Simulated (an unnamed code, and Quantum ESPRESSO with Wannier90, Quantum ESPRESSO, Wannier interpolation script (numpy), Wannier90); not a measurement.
## 1T MoFI monolayer in the unnamed code and in Quantum ESPRESSO with Wannier90

The same cell of 1T MoFI monolayer goes through two programs. Which numbers are robust?

Program: unnamed code, and Quantum ESPRESSO with Wannier90. Level of theory: PBE with U = 1 eV on Mo, plane waves, spinors with spin–orbit coupling; Wannier interpolation. Results are calculated unless marked as measured.

### Step 1. Starting point

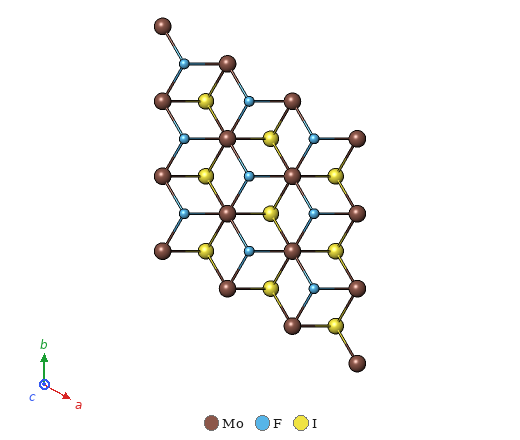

Start, viewed from above; molybdenum brown, fluorine blue, iodine yellow. 3×3×1 cells are drawn. Some periodic images of atoms are drawn too.

The cell holds 3 atoms: 1 Mo, 1 F and 1 I. Its edges and angles: a = 3.457 Å, b = 3.457 Å, c = 15.960 Å, α = 90.0°, β = 90.0°, γ = 120.0°. own sheet built from covalent radii, 13 A of vacuum; start for a relaxation. Vacuum lies along c.

 

### Step 2. Coarse relaxation

The built sheet is only a guess, so atoms and in-plane cell are relaxed first, cheaply: no spin–orbit coupling and a coarse mesh. The height of the cell is held.

Contents of input.yaml:

```yaml
crystal:
  lattice:
    - [3.45744, 0.0, 0.0]
    - [-1.72872, 2.994231, 0.0]
    - [0.0, 0.0, 15.96]
  atoms:
    - { symbol: Mo, position: [0.0, 0.0, 0.52442824], spin: 2.0 }
    - { symbol: F, position: [0.33333333, 0.66666667, 0.58047004] }
    - { symbol: I, position: [0.66666667, 0.33333333, 0.39510172] }
magnetization:
  spin_polarized: true
kpoints:
  mp_grid: { grid: [6, 6, 1] }
scf:
  occupations: { method: fermi_dirac, width: 0.05 }
  max_iter: 100
hamiltonian:
  xc: pbe
  hubbard: { sites: [{ species: Mo, l: d, u_eff: 1.0 }] }
relax:
  adjacent_minimum: "off"
  f_tol: 0.05
  max_steps: 40
  cell: { fix: [c, alpha, beta] }
```

Run with:

```bash
> dft run input.yaml --threads 4 --pin off --max-ram 10240MiB --backend cpu --events-out ev --progress --plain --runs-dir out
```

Numbers of over 12 decimals in the logs are rounded to 6 here.

Output:

```text
Mo: projections on atomic orbitals take those of the free atom [Ar 3d10] 4s2 4p6 4d5 5s1, of charge +0.00 (hamiltonian.pseudopotentials.projection_atoms); the dataset's partial waves leave at most 6.0e-6 of an orbital's norm unspanned inside its sphere
[...]
cell:  # Å, volume = 186.2032 Å³
    - [3.670386, 0.0, 0]
    - [-1.835193, 3.178648, 0]
    - [0, 0, 15.96]
  atoms:
    - { symbol: Mo, position: [-9.996249388690312e-19, -1.999249877738063e-18, 0.514293] }
    - { symbol: F, position: [0.333333, 0.666667, 0.578603] }
    - { symbol: I, position: [0.666667, 0.333333, 0.407104] }
[key lines of the parts left out:]
SCF converged after 9 iterations
Magnetization: 2.0033 μB (20.0017 up, 17.9983 down)
Free energy (F): -13274.635302 eV
Fermi energy:    1.570404 eV
P = ⅓ Tr σ = 0.0115 GPa (0.115 kbar)
```

Run time: 22 s. Hardware: 4 threads of Arm Neoverse V2, shared host; peak memory 0.41 GiB.

Relaxation path:

```
step  energy less that of the first step (eV)  largest force component (eV/Å)  pressure (GPa)  volume (Å³)
   1                                   0.0000                          2.0766            1.23       165.22
   2                                  -0.2362                          0.4524            1.55       169.49
   3                                  -0.2684                          0.3218           -0.52       176.17
   4                                  -0.2790                          0.0695           -0.04       177.01
   5                                  -0.2801                          0.0161            0.06       179.21
   6                                  -0.2798                          0.0079            0.00       180.42
  7*                                  -0.2936                          0.0085            0.13       180.42
   8                                  -0.2946                          0.0060            0.04       184.41
   9                                  -0.2928                          0.0123           -0.02       187.82
  10                                  -0.2941                          0.0016            0.00       186.20
 11*                                  -0.2974                          0.0016            0.01       186.20
```

Relaxation steps marked * repeat the geometry before them on a plane-wave basis chosen anew for their cell, so energy and pressure can jump there.

The run keeps the 6 symmetry operations that it works with, so distortions that break them were not tested.

```
cell as run  before  after  change
      a (Å)   3.457  3.670  +6.2 %
      b (Å)   3.457  3.670  +6.2 %
```

The atoms that moved most (Å, along periodic axes as changes of fractional coordinates times the final cell, across vacuum about the mean position):

```
atom     dx     dy      dz  length
  I3  0.000  0.000   0.192   0.192
 Mo1  0.000  0.000  -0.162   0.162
  F2  0.000  0.000  -0.030   0.030
```

The relaxed structure:

```xyz
3
Lattice="3.6704 0.0000 0.0000 -1.8352 3.1786 0.0000 0.0000 0.0000 15.9600" Properties=species:S:1:pos:R:3
Mo    0.0000    0.0000    8.2081
F     0.0000    2.1191    9.2345
I     1.8352    1.0595    6.4974
```

### Step 3. Relaxation

A finer mesh and a tighter force limit carry the relaxation on; a new start also renews the basis for the changed cell.

input.yaml, the sections that differ from step 2:

```yaml
crystal:
  lattice:
    - [3.6703864282, 0.0, 0.0]
    - [-1.8351932141, 3.1786478885, 0.0]
    - [0.0, 0.0, 15.96]
  atoms:
    - { symbol: Mo, position: [0.0, 0.0, 0.5142930823], spin: 2.0 }
    - { symbol: F, position: [0.3333333333, 0.6666666667, 0.5786032893] }
    - { symbol: I, position: [0.6666666667, 0.3333333333, 0.4071036284] }
kpoints:
  mp_grid: { grid: [8, 8, 1] }
relax:
  adjacent_minimum: "off"
  f_tol: 0.01
  max_steps: 60
  cell: { fix: [c, alpha, beta] }
# magnetization, scf, hamiltonian: as in step 2
```

Output:

```text
[...]
Crystal: 3 atoms, lattice volume = 186.203 Å³
Basis set: ecut = 420 eV, 3665 PW (Γ), exchange–correlation on 50×50×216 points (8 copies of the dense FFT grid, shifted against one another)
Bands: 24, of which v1, the nominal top of the filled ones, is band 19 counted from 1 (18 counted from 0)
Symmetry: 6 space group operations
[...]
Occupation matrices written to <dir>
--- Relaxed structure (4 steps of the walk, 4 accepted, 1 SCFs on fresh bases) ---
[...]
cell:  # Å, volume = 187.8287 Å³
    - [3.686373, 0.0, 0]
    - [-1.843186, 3.192492, 0]
    - [0, 0, 15.96]
  atoms:
    - { symbol: Mo, position: [0, 0, 0.514181] }
    - { symbol: F, position: [0.333333, 0.666667, 0.577890] }
    - { symbol: I, position: [0.666667, 0.333333, 0.407930] }
[key lines of the parts left out:]
SCF converged after 9 iterations
Magnetization: 2.0004 μB (20.0002 up, 17.9998 down)
Free energy (F): -13274.633228 eV
Fermi energy:    1.484308 eV
P = ⅓ Tr σ = 0.0043 GPa (0.043 kbar)
```

It took 15 s on 4 threads; peak memory 0.48 GiB.

Relaxation path:

```
step  energy less that of the first step (eV)  largest force component (eV/Å)  pressure (GPa)  volume (Å³)
   1                                   0.0000                          0.0123            0.03       186.20
   2                                   0.0000                          0.0113            0.04       186.96
   3                                   0.0006                          0.0223           -0.05       188.30
   4                                   0.0003                          0.0010            0.00       187.83
  5*                                  -0.0005                          0.0010            0.00       187.83
```

Relaxation steps marked * repeat the geometry before them on a plane-wave basis chosen anew for their cell, so energy and pressure can jump there.

The run keeps the 6 symmetry operations that it works with, so distortions that break them were not tested.

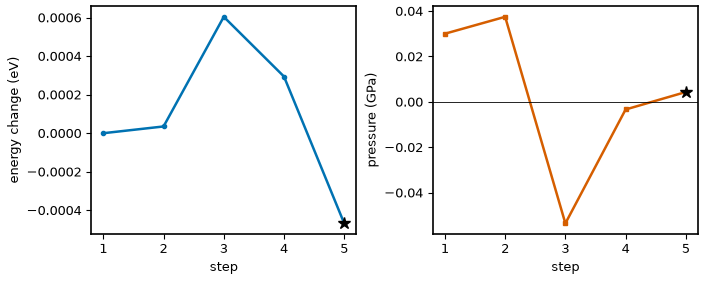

Energy and pressure along the relaxation. Stars mark steps on a basis chosen anew.

```
cell as run  before  after  change
      a (Å)   3.670  3.686  +0.4 %
      b (Å)   3.670  3.686  +0.4 %
```

The atoms that moved most (Å, along periodic axes as changes of fractional coordinates times the final cell, across vacuum about the mean position):

```
atom     dx     dy      dz  length
  I3  0.000  0.000   0.013   0.013
  F2  0.000  0.000  -0.011   0.011
```

Final coordinates:

```xyz
3
Lattice="3.6864 0.0000 0.0000 -1.8432 3.1925 0.0000 0.0000 0.0000 15.9600" Properties=species:S:1:pos:R:3
Mo    0.0000    0.0000    8.2063
F     0.0000    2.1283    9.2231
I     1.8432    1.0642    6.5106
```

The relaxations use PAW potentials, the runs below norm-conserving ones.

### Step 4. The state with spin–orbit coupling, the unnamed code

Anomalous and spin Hall currents need spin–orbit coupling here, so the states are spinors from the start. The run fixes the density and the energy scale for the windows of the Wannier step. With the coupling on, the direction of the moments lowers the symmetry and decides which components may be finite. A path through the zone is solved too, as a test for the model.

Starting order: parallel moments, majority spin along (0.00, 0.00, 1.00).

Contents of input.yaml:

```yaml
crystal:
  lattice:
    - [3.6863725255, 0.0, 0.0]
    - [-1.8431862628, 3.1924922549, 0.0]
    - [0.0, 0.0, 15.96]
  atoms:
    - { symbol: Mo, position: [0.0, 0.0, 0.5141807497], spin: 2.0, spin_axis: [0.0, 0.0, 1.0] }
    - { symbol: F, position: [0.3333333333, 0.6666666667, 0.5778896507] }
    - { symbol: I, position: [0.6666666667, 0.3333333333, 0.4079295997] }
kpoints:
  mp_grid: { grid: [7, 7, 1] }
  band_path:
    path:
      - [0.0, 0.0, 0.0]
      - [0.5, 0.0, 0.0]
      - [0.3333333333, 0.3333333333, 0.0]
      - [0.0, 0.0, 0.0]
    npoints: 15
scf:
  occupations: { method: fermi_dirac, width: 0.05 }
  n_extra_bands: 10
  max_iter: 120
hamiltonian:
  xc: pbe
  pseudopotentials: { kind: nc_fr }
  hubbard: { sites: [{ species: Mo, l: d, u_eff: 1.0 }] }
magnetization:
  noncollinear: true
  spin_orbit: true
basis:
  ecutwfc: 910.0
output:
  write_bands: true
  eigenvalues: true
checkpoint:
  write: ck
```

Output:

```text
Warning: basis.ecutwfc = 910 eV is below the records' recommended 1142.878222 eV, and the density's cutoff is lower with it unless basis.ecutrho_ratio is high enough to keep the records' density cutoff: compare with a run at a higher cutoff
[...]
Crystal: 3 atoms, lattice volume = 187.829 Å³
Basis set: ecut = 910 eV, 11605 PW (Γ)
[...]
k-point 0: bands = [... 24 lower, -0.8473, -0.8200, -0.8108, 0.7867, 0.9299, 1.3367, 2.2738, 2.3028, ... 6 higher]
  k-point 1: bands = [... 24 lower, -0.9405, -0.5709, -0.4621, 0.7679, 1.1882, 1.5496, 1.8120, 2.3667, ... 6 higher]
  k-point 2: bands = [... 24 lower, -1.1632, -0.2514, -0.1147, 0.5695, 1.5122, 1.7669, 1.9314, 2.3109, ... 6 higher]
  k-point 11: bands = [... 24 lower, -0.7402, -0.4311, 0.2348, 1.1854, 1.3633, 1.7327, 2.0138, 2.2887, ... 6 higher]
Occupation matrices written to <dir>
[key lines of the parts left out:]
SCF converged after 26 iterations
Magnetization: |M| = 2.0135 μB,  M = (+0.0000, -0.0000, +2.0135) μB
Free energy (F): -2933.187258 eV
Fermi energy:    1.121177 eV
```

Run time: 91 s. Hardware: 4 threads; peak memory 2.4 GiB.

Numbers from this step:

- Fermi energy: 1.121 eV
- magnetization: 2.014 μB

The run ends ferromagnetic, in the typed pattern.

The cutoff lies under the one recommended for these potentials, to save time; total energies need not be converged at it.

### Step 5. Topological invariants

The run restarts from the converged density, follows the filled states over planes of the zone, and reads parities where the symmetry of the state allows it.

input.yaml, the sections that differ from step 4:

```yaml
kpoints:
  mp_grid: { grid: [7, 7, 1] }
checkpoint:
  read: ck
output:
  topological_invariants: true
# crystal, scf, hamiltonian, magnetization, basis: as in step 4
```

Output:

```text
[...]
Crystal: 3 atoms, lattice volume = 187.829 Å³
Basis set: ecut = 910 eV, 11605 PW (Γ)
Bands: 38, of which v1, the nominal top of the filled ones, is band 28 counted from 1 (27 counted from 0)
Symmetry: 3 space group operations + 3 with time reversal
[...]
k-points: 12 of 49 (time reversal used)
[...]
the run has no time-reversal symmetry; each plane has a Chern number C
  bands 28 and 29 are separated throughout the plane, as estimated from the states at the SCF's k-points
  smallest direct gap kept (no minimum is searched for): 0.0248 eV, known to 1.0e-3 eV, at k = (0.6681, 0.6681, 0.0000) in reciprocal vectors
  plane       C
  k3 = 0      1
[key lines of the parts left out:]
Converged-ψ floor refinement (derivative, response, wavefunction or occupation consumer): ⟨swp⟩=8.5  Hψ=2160  notcnv=0
SCF converged after 3 iterations
Magnetization: |M| = 2.0135 μB,  M = (+0.0000, -0.0000, +2.0135) μB
Free energy (F): -2933.187258 eV
Fermi energy:    1.121122 eV
```

Elapsed: 76 s, on 4 threads; peak memory 3 GiB; 4.7 min of CPU time.

Planes of the zone:

```
normal   place          result
    b3  centre  Chern number 1
```

A finite Chern number means a quantised Hall conductance where the Fermi energy lies in the gap. But these bands overlap the next ones in energy by 0.26 eV, so the system conducts: the index belongs to the lowest 28 bands, and no quantised response follows.

### Step 6. Wannier functions

Hall sums need up to millions of k-points, far too many to solve directly. Wannier functions carry the Hamiltonian from a coarse mesh to any point. States in the frozen window are kept exactly on the mesh, and the wide outer window gives the s and p orbitals states to project on.

Trial orbitals: Mo 5s, Mo 4d, F 2s, F 2p, I 5s and I 5p (28 spinor functions). The windows are counted from the Fermi energy of the run before: outer to 10.0 eV above it, frozen to 1.6 eV.

input.yaml, as its differences from that of step 5:

```diff
@@ -26,3 +26,14 @@
   read: ck
+  post_process_only: true
 output:
-  topological_invariants: true
+  wannier:
+    kmesh: [4, 4, 1]
+    projections:
+      - { species: Mo, l: s, shell: 5 }
+      - { species: Mo, l: d, shell: 4 }
+      - { species: F, l: s, shell: 2 }
+      - { species: F, l: p, shell: 2 }
+      - { species: I, l: s, shell: 5 }
+      - { species: I, l: p, shell: 5 }
+    seedname: w
+    disentanglement: { window: [-23.54, 11.12], frozen_window: [-23.54, 2.76] }
```

Output:

```text
[...]
davidson cushion auto → off  (block headroom 10 ≥ Hubbard manifold empty extent 5; pin scf.eigensolver.cushion to override)
Crystal: 3 atoms, lattice volume = 187.829 Å³
Basis set: ecut = 910 eV, 11605 PW (Γ)
Bands: 38, of which v1, the nominal top of the filled ones, is band 28 counted from 1 (27 counted from 0)
Symmetry: 3 space group operations + 3 with time reversal
[...]
--- Band table (eV; the first three rows and the last of 12) ---
  k-point 0: bands = [... 24 lower, -0.8473, -0.8200, -0.8108, 0.7867, 0.9299, 1.3367, 2.2738, 2.3028, ... 6 higher]
  k-point 1: bands = [... 24 lower, -0.9405, -0.5709, -0.4621, 0.7679, 1.1882, 1.5496, 1.8120, 2.3667, ... 6 higher]
  k-point 2: bands = [... 24 lower, -1.1632, -0.2514, -0.1147, 0.5695, 1.5122, 1.7669, 1.9314, 2.3109, ... 6 higher]
  k-point 11: bands = [... 24 lower, -0.7402, -0.4311, 0.2348, 1.1854, 1.3633, 1.7327, 2.0138, 2.2887, ... 6 higher]
[key lines of the parts left out:]
Magnetization: |M| = 2.0135 μB,  M = (+0.0000, -0.0000, +2.0135) μB
Free energy (F): -2933.187258 eV
Fermi energy:    1.121177 eV
```

Wall time 62 s (4 threads); peak memory 1.7 GiB; 4.1 min of CPU time.

The run warns that some states missed the solver's threshold; the test on the path below shows whether that reached the model.

The run wrote the overlaps, projections and energies for the next step.

[end of part 1 of 3]

[Logs and program files are shortened in this print: banners, set-up blocks, solver, clock and traceback lines can be left out without a mark of their own.]

[Logs are printed without paths, hosts, clocks, repeated set-up lines and the standing remarks that a program may print on its own settings, such as how far it seeks lower states.]

[Hosts, paths, dates, database ids (printed as entryN), source tags and the programs' standing remarks are cut or masked in the printed files.]

[Where a cell is said to come from a database of computed structures, the database is the Materials Project.]

[Lattice constants of own cells that a recipe calls measured were typed without a cited source.]

[This study's Quantum ESPRESSO runs used version 7.5.]
